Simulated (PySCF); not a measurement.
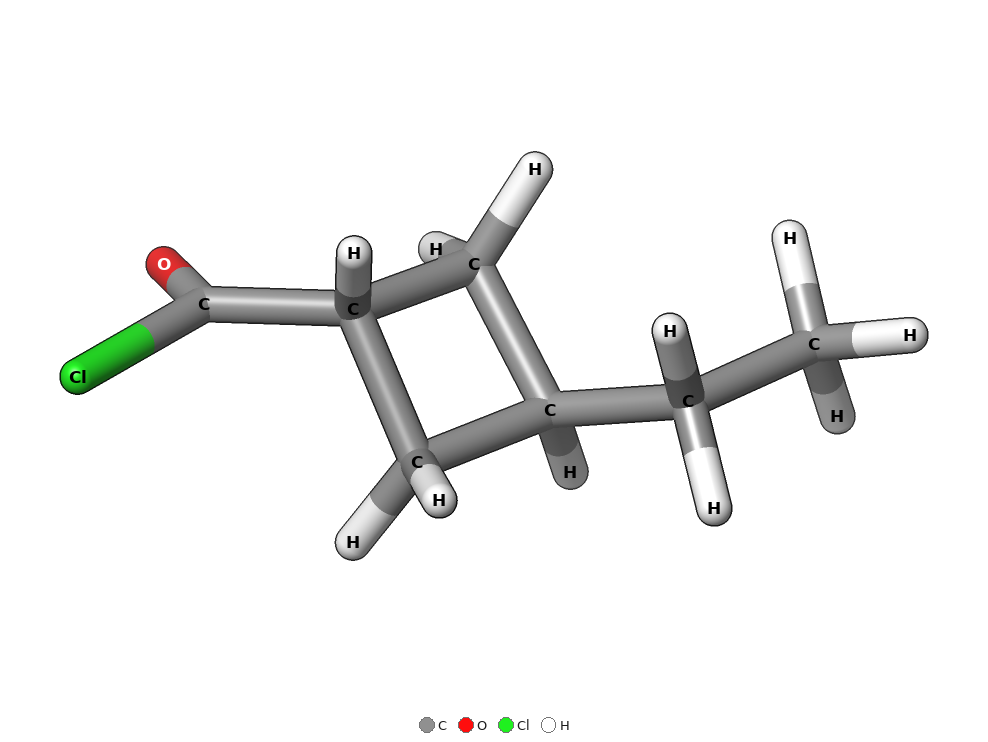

The geometry was computed by an optimisation with GFN2-xTB. No frequency run is at hand to confirm it as a minimum. Method: PBE0/pcSseg-1, gas phase (PySCF 2.14.0).

Q: What is the dipole moment?

A: 3.40 D.

Q: Give the HOMO energy (Kohn–Sham orbital) at this level.

A: −8.37 eV.

Q: What is the HOMO–LUMO gap?

A: 7.45 eV.

Timing: the PBE0/pcSseg-1 NMR shielding run behind this (20 atoms in its input) took 2.4 min (wall time) on one thread (processor not recorded).
